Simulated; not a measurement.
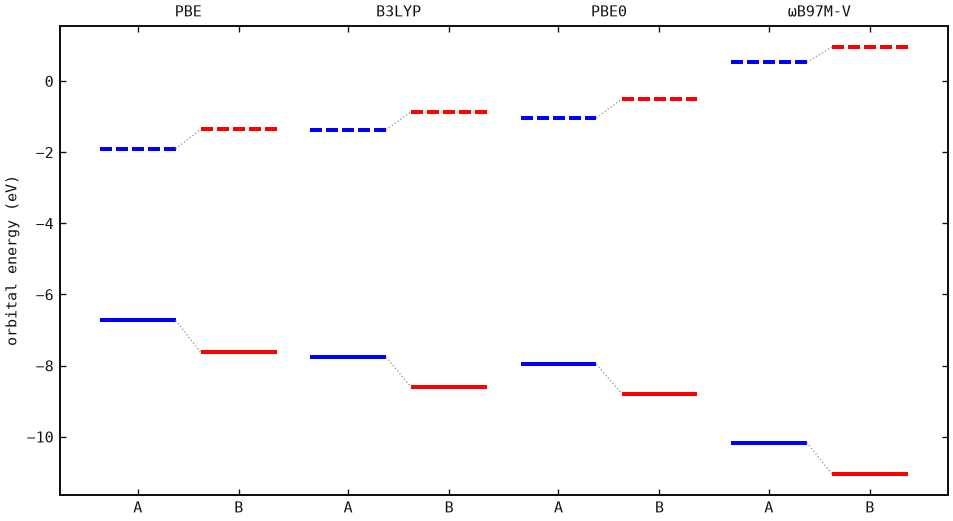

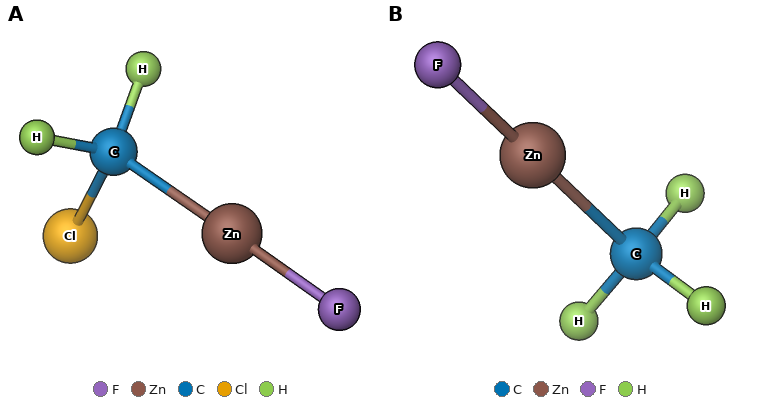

One change: A, CH₂ClFZn (SMILES [F][Zn][CH2]Cl), becomes B, CH₃FZn (SMILES [CH3][Zn][F]). Cl on C is replaced by H. HOMO (solid) and LUMO (dashed) computed in def2-TZVPP at PBE0-D4/def2-TZVP geometries, both minima by their frequencies, gas phase. Empty levels above zero depend strongly on the basis.

What does the change do to HOMO and LUMO?

Answer. PBE: the HOMO falls by 0.90 eV, the LUMO rises by 0.55 eV, and the separation goes from 4.82 to 6.27 eV. B3LYP: the HOMO falls by 0.85 eV, the LUMO rises by 0.52 eV, and the separation goes from 6.38 to 7.75 eV. PBE0: the HOMO falls by 0.83 eV, the LUMO rises by 0.53 eV, and the separation goes from 6.92 to 8.27 eV. ωB97M-V: the HOMO falls by 0.88 eV, the LUMO rises by 0.42 eV, and the separation goes from 10.69 to 12.00 eV.

Do the functionals agree on the effect?

Answer. They agree on the direction for both levels; the HOMO shift lies between −0.90 and −0.83 eV and the LUMO shift between 0.42 and 0.55 eV, while the separations themselves differ by up to 5.9 eV between functionals.

Note: one conformer of each flexible molecule.
